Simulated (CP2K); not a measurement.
**GaGeH5 (SMILES [GaH2][GeH3]) at BLYP-D3(BJ)/DZVP-MOLOPT-SR-GTH (core potential)**

What is the energy change on altering one bond length of GaGeH5 at BLYP-D3(BJ)/DZVP-MOLOPT-SR-GTH (core potential)? 

Program for the calculation: CP2K 2026.2.

2 further runs of the same task are left out: 2 set aside as unsound or not needed.

### Step 1. Starting point

GaGeH5 has 7 atoms, charge 0, and is taken as a singlet. SMILES: `[GaH2][GeH3]`. The shape is that of a PBE0-D4/def2-TZVP optimisation.

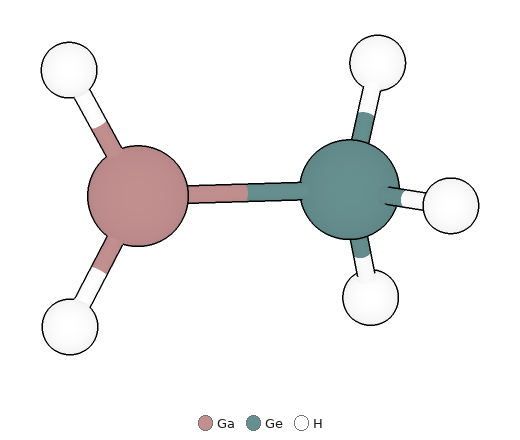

Viewed from a chosen angle; gallium pink, germanium teal, hydrogen white.

### Step 2. A single-point energy at BLYP-D3(BJ)/DZVP-MOLOPT-SR-GTH (core potential)

The input, qs.inp:

```
&GLOBAL
    PROJECT_NAME qs
    RUN_TYPE ENERGY
    PRINT_LEVEL MEDIUM
&END

&FORCE_EVAL
    METHOD Quickstep
    &DFT
        BASIS_SET_FILE_NAME BASIS_MOLOPT
        POTENTIAL_FILE_NAME GTH_POTENTIALS
        &QS
            METHOD GPW
            EPS_DEFAULT 1.0E-10
        &END
        &MGRID
            CUTOFF 400
            REL_CUTOFF 50
            NGRIDS 4
        &END
        &POISSON
            PERIODIC NONE
            POISSON_SOLVER MULTIPOLE
        &END
        &SCF
            SCF_GUESS ATOMIC
            EPS_SCF 1.0E-06
            MAX_SCF 100
            ADDED_MOS 5
            &DIAGONALIZATION
                ALGORITHM STANDARD
            &END
            &MIXING
                METHOD BROYDEN_MIXING
                ALPHA 0.3
                NBUFFER 8
            &END
        &END
        &XC
            &XC_FUNCTIONAL BLYP
            &END
            &VDW_POTENTIAL
                POTENTIAL_TYPE PAIR_POTENTIAL
                &PAIR_POTENTIAL
                    TYPE DFTD3(BJ)
                    PARAMETER_FILE_NAME dftd3.dat
                    REFERENCE_FUNCTIONAL BLYP
                    R_CUTOFF 15
                &END
            &END
        &END
        &PRINT
            &MOMENTS
                PERIODIC F
                REFERENCE COM
                MAX_MOMENT 1
            &END
            &MO ON
                ENERGIES T
                OCCUPATION_NUMBERS T
                NDIGITS 6
                &EACH
                    QS_SCF 0
                &END
                ADD_LAST NUMERIC
            &END
            &HIRSHFELD OFF
            &END
        &END
    &END
    &SUBSYS
        &CELL
            ABC 10.5 11.1 9.5
            PERIODIC NONE
        &END
        &COORD
            SCALED T
            Ga   0.45973810   0.40339189   0.52517368
            Ge   0.52110000   0.61487838   0.50214211
            H    0.54510952   0.31377928   0.61186842
            H    0.33340476   0.35545495   0.45631053
            H    0.46535714   0.67518468   0.36980526
            H    0.47120476   0.68622072   0.63019474
            H    0.66659524   0.63223874   0.49864737
        &END
        &KIND Ga
            BASIS_SET DZVP-MOLOPT-SR-GTH-q13
            POTENTIAL GTH-BLYP-q13
        &END
        &KIND Ge
            BASIS_SET DZVP-MOLOPT-SR-GTH-q4
            POTENTIAL GTH-BLYP-q4
        &END
        &KIND H
            BASIS_SET DZVP-MOLOPT-SR-GTH-q1
            POTENTIAL GTH-BLYP-q1
        &END
    &END
&END
```

Launch:

```bash
$ OMP_NUM_THREADS=1 cp2k.psmp qs.inp > qs.out
```

Output:

```text
CP2K| version string:                                       CP2K version 2026.2
[...]
 GLOBAL| Method name                                                        CP2K
[...]
 GLOBAL| Run type                                                         ENERGY
[...]
 DFT| Spin restricted Kohn-Sham (RKS) calculation                            RKS
 DFT| Multiplicity                                                             1
[...]
 DFT| Charge                                                                   0
[...]
 FUNCTIONAL| BECKE88:
 FUNCTIONAL| LYP:
[...]
 QS| Method:                                                                 GPW
[...]
 QS| Density cutoff [a.u.]:                                                200.0
[...]
 QS| Relative density cutoff [a.u.]:                                        25.0
[...]
                             - Atoms:                                          7
[...]
                             - Spherical basis functions:                     63
[...]
 Number of electrons:                                                         22
[...]
     1 NoMix/Diag. 0.30E+00    2.0     0.95564063       -80.5157166428 -8.05E+01
[...]
    22 Broy./Diag. 0.30E+00    2.5     0.00000054       -81.1888749515 -4.27E-07
  *** SCF run converged in    22 steps ***
[...]
  Overlap energy of the core charge distribution:               0.00000193001338
  Self energy of the core charge distribution:               -112.70465197420835
  Core Hamiltonian energy:                                     33.75458087510831
  Hartree energy:                                              10.77164551470345
  Exchange-correlation energy:                                -13.00187540757662
  Dispersion energy:                                           -0.00857588953048
  Total energy:                                               -81.18887495149029
[...]
                     Mulliken Population Analysis
 #  Atom  Element  Kind  Atomic population                           Net charge
       1     Ga       1         13.177164                             -0.177164
       2     Ge       2          4.154533                             -0.154533
       3     H        3          0.914628                              0.085372
       4     H        3          0.914222                              0.085778
       5     H        3          0.946521                              0.053479
       6     H        3          0.946722                              0.053278
       7     H        3          0.946211                              0.053789
 # Total charge                             22.000000                 -0.000000
[...]
  Dipole moment [Debye]
    X=  0.4839549E-02 Y=  0.5794171E-01 Z= -0.2171181E-01  Total=      0.0620650
 ENERGY| Total FORCE_EVAL ( QS ) energy [hartree]            -81.188874951490291
[...]
```

It took 61 s on 1 thread of Intel Xeon Platinum 8175M at 2.50GHz (Skylake/Cascade Lake), shared host; peak memory 1.6 GiB.

### Step 3. The distorted shape at the same level

The input, calc.inp:

```
&global
 project_name calc
 run_type ENERGY
 print_level MEDIUM
&end
&force_eval
 method QUICKSTEP
 &dft
  basis_set_file_name BASIS_MOLOPT
  potential_file_name GTH_POTENTIALS
  charge 0
  multiplicity 1
  &qs
   method GPW
   eps_default 1.0E-10
  &end
  &mgrid
   cutoff 400
   rel_cutoff 50
   ngrids 4
  &end
  &poisson
   periodic NONE
   poisson_solver MULTIPOLE
  &end
  &scf
   scf_guess ATOMIC
   eps_scf 1.0E-06
   max_scf 150
   added_mos 3
   &diagonalization
    algorithm STANDARD
   &end
   &mixing
    method BROYDEN_MIXING
    alpha 0.3
    nbuffer 8
   &end
  &end
  &xc
   &xc_functional BLYP
   &end
   &vdw_potential
    potential_type PAIR_POTENTIAL
    &pair_potential
     type DFTD3(BJ)
     parameter_file_name dftd3.dat
     reference_functional BLYP
     r_cutoff 15
    &end
   &end
  &end
  &print
   &moments
    periodic F
    reference COM
    max_moment 1
   &end
   &mo ON
    energies T
    occupation_numbers T
    ndigits 6
    &each
     qs_scf 0
    &end
    add_last NUMERIC
   &end
   &hirshfeld OFF
   &end
  &end
 &end
 &subsys
  &cell
   abc [angstrom] 10.5 11.3 9.5
   periodic NONE
  &end
  &coord
   UNIT bohr
   Ga    -0.9466394    -2.2873566    -0.0229073
   Ge     0.2709111     2.1487755    -0.4363793
   H      1.0013659    -4.4489822     1.7668939
   H     -3.4533611    -3.2928799    -1.2591661
   H     -0.8351456     3.4137581    -2.8121430
   H     -0.7191164     3.6452496     1.8624725
   H      3.1578457     2.5129257    -0.4991182
  &end
  &topology
   &center_coordinates
   &end
  &end
  &kind Ga
   basis_set DZVP-MOLOPT-SR-GTH-q13
   potential GTH-BLYP-q13
  &end
  &kind Ge
   basis_set DZVP-MOLOPT-SR-GTH-q4
   potential GTH-BLYP-q4
  &end
  &kind H
   basis_set DZVP-MOLOPT-SR-GTH-q1
   potential GTH-BLYP-q1
  &end
 &end
&end
```

Launch:

```bash
$ OMP_NUM_THREADS=1 cp2k.psmp -i calc.inp -o calc.out
```

Output:

```text
CP2K| version string:                                       CP2K version 2026.2
[...]
 GLOBAL| Method name                                                        CP2K
[...]
 GLOBAL| Run type                                                         ENERGY
[...]
 DFT| Spin restricted Kohn-Sham (RKS) calculation                            RKS
 DFT| Multiplicity                                                             1
[...]
 DFT| Charge                                                                   0
[...]
 FUNCTIONAL| BECKE88:
 FUNCTIONAL| LYP:
[...]
 QS| Method:                                                                 GPW
[...]
 QS| Density cutoff [a.u.]:                                                200.0
[...]
 QS| Relative density cutoff [a.u.]:                                        25.0
[...]
                             - Atoms:                                          7
[...]
                             - Spherical basis functions:                     63
[...]
 Number of electrons:                                                         22
[...]
     1 NoMix/Diag. 0.30E+00    1.9     0.94107491       -80.4988537419 -8.05E+01
[...]
    22 Broy./Diag. 0.30E+00    2.7     0.00000016       -81.1778954532 -7.16E-07
  *** SCF run converged in    22 steps ***
[...]
  Overlap energy of the core charge distribution:               0.00000184346141
  Self energy of the core charge distribution:               -112.70465197420835
  Core Hamiltonian energy:                                     33.69298256091363
  Hartree energy:                                              10.81233758968262
  Exchange-correlation energy:                                -12.96992494674404
  Dispersion energy:                                           -0.00864052625627
  Total energy:                                               -81.17789545315101
[...]
                     Mulliken Population Analysis
 #  Atom  Element  Kind  Atomic population                           Net charge
       1     Ga       1         13.238952                             -0.238952
       2     Ge       2          4.136311                             -0.136311
       3     H        3          0.878189                              0.121811
       4     H        3          0.910794                              0.089206
       5     H        3          0.945072                              0.054928
       6     H        3          0.945669                              0.054331
       7     H        3          0.945012                              0.054988
 # Total charge                             22.000000                  0.000000
[...]
  Dipole moment [Debye]
    X= -0.1488424E+00 Y=  0.3649518E+00 Z= -0.2072972E+00  Total=      0.4453268
 ENERGY| Total FORCE_EVAL ( QS ) energy [hartree]            -81.177895453151010
[...]
```

Wall time 61 s (1 thread of Intel Xeon Platinum 8175M at 2.50GHz (Skylake/Cascade Lake), shared host); peak memory 1.6 GiB.

### Step 4. Results

Level: BLYP-D3(BJ)/DZVP-MOLOPT-SR-GTH (core potential).

| quantity | value |
| --- | --- |
| first shape: total energy | -81.18887 Eh |
| first shape: dipole moment | 0.06 D |
| first shape: HOMO energy | -6.14 eV |
| first shape: LUMO energy | -2.71 eV |
| first shape: HOMO–LUMO gap | 3.43 eV |
| first shape: dispersion energy | -22.52 kJ/mol |
| distorted shape: total energy | -81.17790 Eh |
| distorted shape: dipole moment | 0.45 D |
| distorted shape: HOMO energy | -6.15 eV |
| distorted shape: LUMO energy | -2.72 eV |
| distorted shape: HOMO–LUMO gap | 3.42 eV |
| distorted shape: dispersion energy | -22.69 kJ/mol |
| energy change with the Ga1–H3 bond stretched from 1.572 to 1.808 Å | 0.299 eV |

In words: With the Ga1–H3 bond stretched from 1.572 to 1.808 Å the energy rises by 0.30 eV (6.9 kcal/mol). The first shape isn't relaxed at this level, so the change isn't measured from a minimum.
